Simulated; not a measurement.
# Cs3Al: one candidate structure, part 2 of 2

Aim: relax Cs3Al from this start, Cu3Au (L1_2) type (Pm-3m, No. 221), and see where it ends.

DFT r2SCAN, scalar-relativistic, plane waves, PAW. The steps go on from the part before.

**4. Full relaxation**

Input file input.yaml:

```yaml
crystal:
  lattice:
    - [6.2318726706, 0.0, 0.0]
    - [0.0, 6.2318726706, 0.0]
    - [0.0, 0.0, 6.2318726706]
  atoms:
    - { symbol: Cs, position: [0.0, 0.5, 0.5] }
    - { symbol: Cs, position: [0.5, 0.0, 0.5] }
    - { symbol: Cs, position: [0.5, 0.5, 0.0] }
    - { symbol: Al, position: [0.0, 0.0, 0.0] }
basis:
  ecutwfc: 500
kpoints:
  mp_grid: { grid: [8, 8, 8] }
hamiltonian:
  xc: r2scan
scf:
  occupations: { method: gaussian, width: 0.1 }
output:
  forces: true
  stress: true
  eigenvalues: true
relax:
  adjacent_minimum: "off"
  f_tol: 0.01
  max_steps: 80
  cell: { stress_tol: 0.05 }
```

Launch:

```bash
$ dft run input.yaml --threads 1 --pin off --max-ram 2560MiB --backend cpu --events-out ev --progress --plain --runs-dir out
```

Log, shortened:

```text
Warning: RAYON_NUM_THREADS=1 ignored (pool sized by the plan → 1); use --threads N
[...]
Pseudopotentials: kind: paw
Pseudopotential: Cs, paw, valence charge 9, recommended cutoff 500 eV (meta_gga), Cs.paw
Pseudopotential: Al, paw, valence charge 3, recommended cutoff 500 eV (meta_gga), Al.paw
Functional definition: r2SCAN
[...]
Crystal: 4 atoms, lattice volume = 242.022 Å³
Basis set: ecut = 500 eV, 6187 PW (Γ), exchange–correlation on 192×192×192 points (64 copies of the dense FFT grid, shifted against one another)
Bands: 19, of which v1, the nominal top of the filled ones, is band 15 counted from 1 (14 counted from 0)
Symmetry: 48 space group operations
Space group: Pm-3m (ITA 221), of the structure as read, at distance tolerance 6.2e-5 Å
k-points: 35 of 512
[...]
  k-point 0: bands = ["-20.2997", "-20.2082", "-20.2082", "-7.0672", "-7.0672", "-7.0672", "-6.5979", "-6.5979", "-6.5979", "-6.4940", "-6.4940", "-6.4940", "-0.3763", "3.2654", "4.8780", "4.8780", "4.8780", "5.2153", "5.2153"]
[...]
--- Relaxed structure (3 steps of the walk, 3 accepted, 1 SCFs on fresh bases) ---
  F+E_penalty+E_count = -17596.61345650 eV   max|allowed force component| = 1.119e-29 eV/Å   (the final SCF, on the basis selected at the relaxed cell)
  cell:  # Å, volume = 249.9914 Å³
    - [6.299533097407144, -4.032415821060775e-33, -1.1234591342258875e-33]
    - [-3.005253184054249e-33, 6.299533097407144, -1.0432120532097526e-33]
    - [3.209883240645393e-35, -1.0432120532097526e-33, 6.299533097407144]
  atoms:
    - { symbol: Cs, position: [5.030031526565165e-37, 0.49999999999999994, 0.49999999999999994] }
    - { symbol: Cs, position: [0.49999999999999994, -2.5753761431263414e-36, 0.49999999999999994] }
    - { symbol: Cs, position: [0.49999999999999994, 0.49999999999999994, -3.822823962820733e-37] }
    - { symbol: Al, position: [-4.6477491319886056e-36, 1.006006305952102e-36, 2.615616396265024e-37] }
```

It took 56 s on 1 thread of Intel Xeon 6975P-C (Granite Rapids), shared host; peak memory 1 GiB.

The steps of the relaxation:

```csv
step,E - E(step 1) (eV/cell),largest force component (eV/Å),pressure (GPa),volume (Å³)
1,0.0000,0.0000,0.14,242.02
2,-0.0009,0.0000,0.12,243.13
3,-0.0034,0.0000,0.00,249.99
4,-0.0034,0.0000,0.00,249.99
```

Step 1 is the start. Step 4 repeats the geometry before it on a plane-wave basis chosen anew for that cell, so its energy need not be comparable with the rows above.

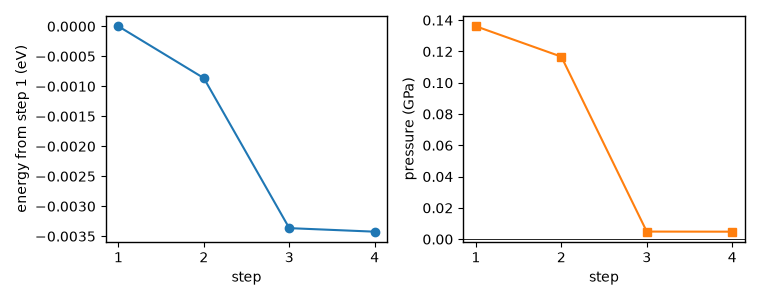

Energy and pressure along the relaxation.

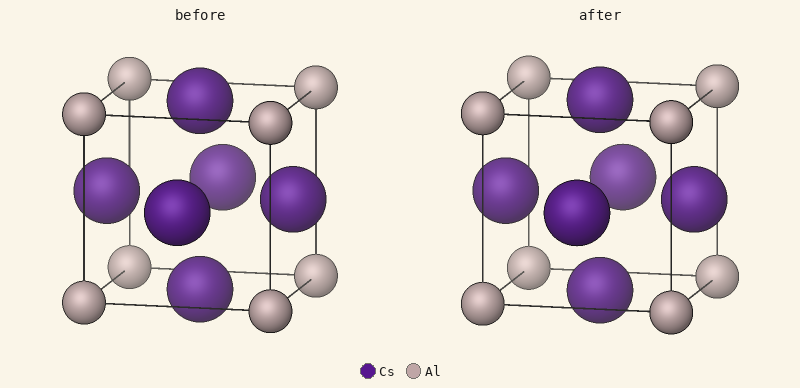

Before and after, at one scale. The change is too small to see at this scale.

|  | before | after | change |
| --- | --- | --- | --- |
| a (Å) | 6.232 | 6.300 | +1.1 % |
| b (Å) | 6.232 | 6.300 | +1.1 % |
| c (Å) | 6.232 | 6.300 | +1.1 % |
| volume (Å³/atom) | 60.51 | 62.50 | +3.3 % |
| shortest distance (Å) | 4.407 | 4.454 | +1.1 % |
| space group (0.01 Å) | Pm-3m | Pm-3m | same |

The run keeps the 48 symmetry operations of the start, so it could not have lowered the symmetry.

**5. Results**

This closing draws on all 2 parts. Changes of volume or cell count from the first structure of part 1.

Formation energies count from the elements, computed with the same settings in runs not shown here.

| quantity | value |
| --- | --- |
| cell | a = 6.300 Å, b = 6.300 Å, c = 6.300 Å, α = 90.00°, β = 90.00°, γ = 90.00° |
| space group | Pm-3m (No. 221) |
| volume | 62.50 Å³/atom |
| gap on the mesh | none (metal) |
| formation energy from the elements | +0.397 eV/atom |

What this shows: The space group stayed Pm-3m, and from the first guess the volume went from 36.99 to 62.50 Å³/atom. The formation energy of +0.40 eV/atom is positive, so the elements lie lower than this structure; another structure of the compound can lie lower.
